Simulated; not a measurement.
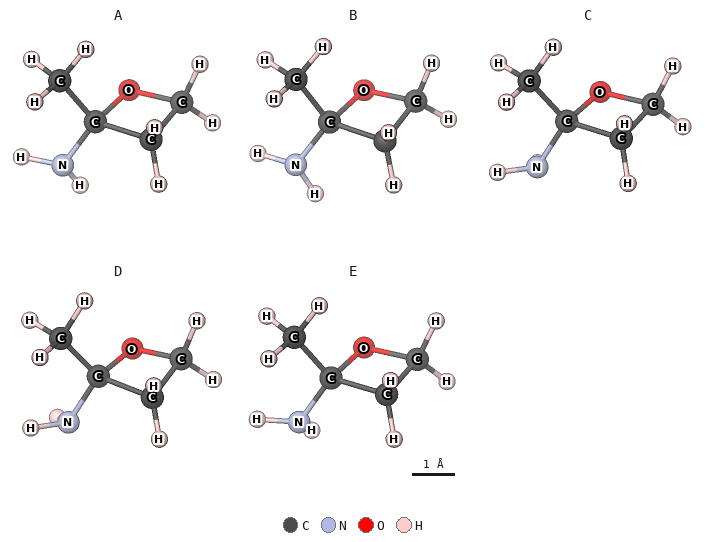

5 geometries from one relaxation of C4H9NO, in shuffled order. The picture is a ball-and-stick view, seen at a tilt.

The run was meant to prepare an end point of a later path (torsion) calculation, from a guessed geometry; whether the relaxed structure still is that end point isn't judged here.

These are results of RKS PBE/6-31G, not measurements. Settings: no spin polarisation; force threshold 0.015 eV/Å; at most 40 steps.

**Put them in the order of the run, from the start to the converged end.**

D, C, E, A, B. They are steps 0, 2, 6, 8, 13, at +1.063 eV, +0.301 eV, +0.156 eV, +0.053 eV relative to the last. An H atom moves most after the best rigid fit: 1.09 Å. By element the largest moves are H 1.09 Å, N 0.22 Å, C 0.17 Å, O 0.12 Å. Near-neighbour distances that change, for instance: C–O 1.449 → 1.578 Å, C–H 1.026 → 1.102 Å, C–O 1.423 → 1.498 Å, C–C 1.451 → 1.523 Å. Among the angles between lasting bonds that change: H–N–H 103.6° → 113.6°, C–C–H 121.6° → 114.0°, N–C–C 110.0° → 115.8°. Among other motions, torsion angles change about C–N by about 75°. After 12 accepted moves (13 points after the start) the energy has fallen by 1.063 eV. Largest force component: 4.1 eV/Å at the start, 0.008 eV/Å at the end. The line search rejected the trial step at point 4 of the run, counted from 0.

The PBE/6-31G relaxation behind this (15 atoms in its input) took 1.7 min on one thread of Intel Xeon at 2.7 GHz, with a peak memory of 0.17 GiB. Launch command: `dft run input.yaml --threads 1 --pin off --max-ram 2048MiB --backend cpu --events-out ev --progress --plain --runs-dir out`. The host was shared, and the program was a development build.
